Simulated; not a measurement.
Frequency calculation of SnH2ClO2

- system: SnH2ClO2, multiplicity 2, SMILES [OH][Sn]([OH])[Cl]
- method: HF/3-21G, UHF

The geometry was optimised with HF/3-21G. Figures and captions count atoms from 1; the log counts them from 0 in places.

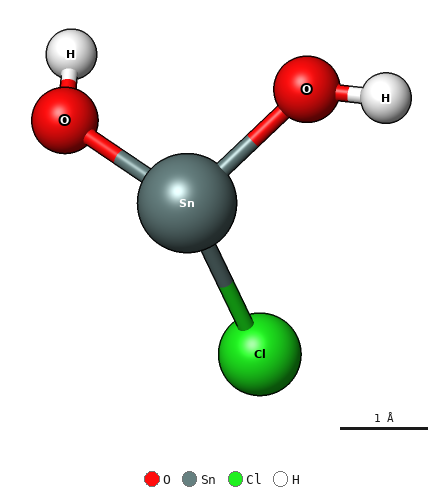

Fig. 1: The input geometry (ball-and-stick view, seen at a tilt). Sticks mark near contacts. Bond lengths as drawn: Cl–Sn 2.44 Å, H–O 0.96 Å and O–Sn 1.91 to 1.92 Å.

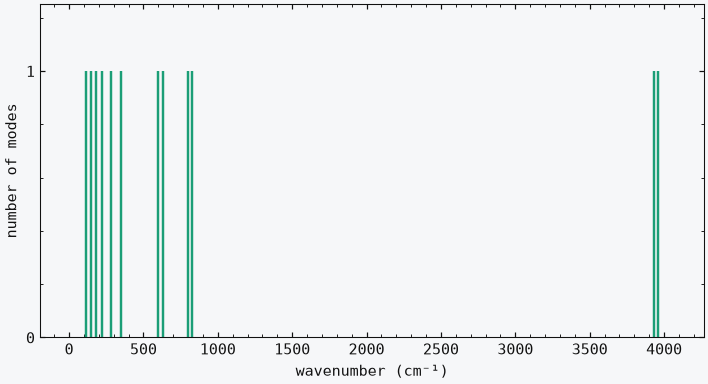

Fig. 2: Harmonic vibrational wavenumbers from the force constants; neighbouring modes closer than 17 cm⁻¹ are counted in one stick. 12 modes from 114 to 3960 cm⁻¹, none imaginary.

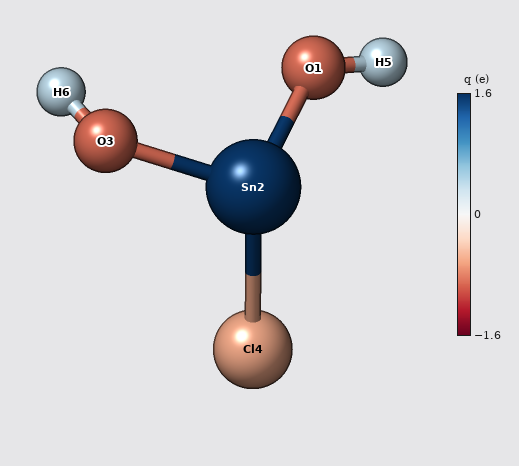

Fig. 3: Mulliken charges, as the colour of each atom (ball-and-stick view, seen at a tilt; atoms are numbered from 1 in the order of the input). By element: O −0.89, Sn +1.54, Cl −0.59 and H +0.41 e.

The input and output of the run follow.

### The input
```yaml
crystal:
  periodic: [false, false, false]
  atoms:
    - {symbol: O, position_ang: [-0.487931, 1.369779, -0.266928]}
    - {symbol: Sn, position_ang: [0.395286, -0.275909, -0.699994]}
    - {symbol: O, position_ang: [1.417787, -0.652128, 0.869390]}
    - {symbol: Cl, position_ang: [-1.341211, -1.974219, -0.977519]}
    - {symbol: H, position_ang: [-1.175193, 1.842725, -0.744278]}
    - {symbol: H, position_ang: [1.233363, -0.374348, 1.773130]}
basis:
  gaussian:
    orbitals: 3-21G.json
total_charge: 0
magnetization:
  spin_polarized: true
  initial_magnetization: 1
hamiltonian:
  xc: hf
phonons:
  temperatures: {t_min: 298.15, t_max: 298.15, t_step: 1}
```

Command:
```bash
dft run molecule.yaml --threads 1 --pin off --max-ram 3480MiB --events-out events.jsonl --progress --plain --runs-dir runs
```

### The program's output
```
Functional definition: HF
  name "HF"
  exchange = exact_x
  correlation = 0
843 factors; integrals over basis functions are off by at most 1.2e-4 eV
mean field evaluation 1: about -179703.2689 eV, gradient 3.2e1 eV
mean field evaluation 2: about -179703.3959 eV, gradient 3.2e1 eV
mean field evaluation 4: about -179707.2700 eV, gradient 1.9e0 eV
mean field evaluation 8: about -179707.3367 eV, gradient 3.3e-1 eV
mean field evaluation 16: about -179707.3397 eV, gradient 1.5e-5 eV
mean field -179707.33968255 eV, -6604.1229233240 hartree, gradient 1.5e-5 eV, S^2 0.757532; 1 other end points of the search recorded, 0 dependent functions left out
the calculation of the forces begins
reference -179707.33968255 eV, -6604.1229233240 hartree; 43, 42 occupied and 25, 26 virtual orbitals, 843 factors
these checks for a lower state are left out or cut short: stability, starts, cluster_reference, orbital_swaps, neighbouring_geometries, increment
843 factors; integrals over basis functions are off by at most 1.2e-4 eV
mean field -179707.33956789 eV, -6604.1229191102 hartree, gradient 2.8e-6 eV, S^2 0.757516; 0 other end points of the search recorded, 0 dependent functions left out
[... from here on the field's lines of each further geometry are left out, up to the last ...]
the calculation of the forces begins
reference -179707.33953204 eV, -6604.1229177928 hartree; 43, 42 occupied and 25, 26 virtual orbitals, 843 factors
these checks for a lower state are left out or cut short: stability, starts, cluster_reference, orbital_swaps, neighbouring_geometries, increment
843 factors; integrals over basis functions are off by at most 1.3e-4 eV
mean field -179707.33952983 eV, -6604.1229177114 hartree, gradient 2.8e-6 eV, S^2 0.757529; 0 other end points of the search recorded, 0 dependent functions left out
the calculation of the forces begins
reference -179707.33952983 eV, -6604.1229177114 hartree; 43, 42 occupied and 25, 26 virtual orbitals, 843 factors
Total energy: -179707.33968255 eV, -6604.1229233240 hartree
Atom 0 at    -0.487931     1.369779    -0.266928 Å, force     0.000031    -0.000093    -0.000150 eV/Å
Atom 1 at     0.395286    -0.275909    -0.699994 Å, force     0.000159     0.000376     0.000542 eV/Å
Atom 2 at     1.417787    -0.652128     0.869390 Å, force     0.000041    -0.000175    -0.000554 eV/Å
Atom 3 at    -1.341211    -1.974219    -0.977519 Å, force    -0.000144    -0.000159    -0.000042 eV/Å
Atom 4 at    -1.175193     1.842725    -0.744278 Å, force     0.000088    -0.000109     0.000054 eV/Å
Atom 5 at     1.233363    -0.374348     1.773130 Å, force    -0.000174     0.000159     0.000150 eV/Å
Dipole moment:     0.298342     0.709231    -0.238056 e Å
Vibrations: 114.28 144.31 181.05 222.37 279.04 347.44 599.65 629.68 799.50 825.85 3932.88 3960.46 cm⁻¹, zero-point energy 0.746168 eV
```

### Results in brief

```csv
quantity,value
outcome,converged
total energy,−6604.122923 hartree
basis functions,68
largest force,0.001 eV/Å
⟨S²⟩,0.758
zero-point energy,0.027421 hartree
dipole moment,3.87 D
"wavenumbers, lowest and highest",114 and 3960 cm⁻¹
hardware,"1 thread of Arm Neoverse V2, 24 GiB of memory available, shared host"
wall time,66 s
peak memory,0.2 GiB
```
